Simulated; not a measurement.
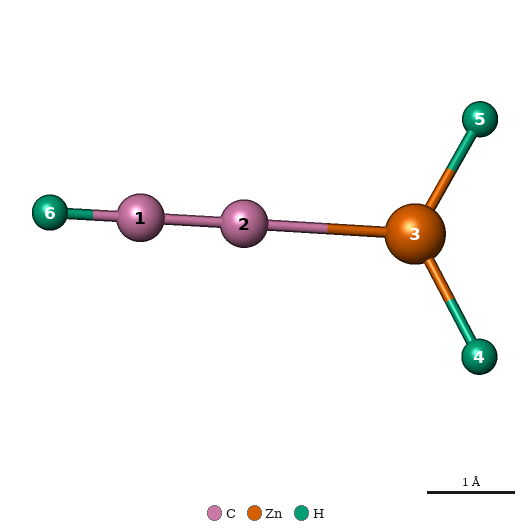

Atoms carry their numbers in the input. Charge −1, singlet. The geometry was computed by an optimisation with PBE0-D4/def2-TZVPD. No frequency run is at hand to confirm it as a minimum.

Estimate the angles C2–C1–H6, C1–C2–Zn3, C2–Zn3–H4, H4–Zn3–H5.

```
    angle  degrees
 C2–C1–H6    180.0
C1–C2–Zn3    179.8
C2–Zn3–H4    117.8
H4–Zn3–H5    124.3
```

Timing: the PBE0-D4/def2-TZVPD run behind this (6 atoms in its input) took 24 s of wall time on 2 threads of Arm Neoverse N1. The host was shared with other jobs. The program was a development build.
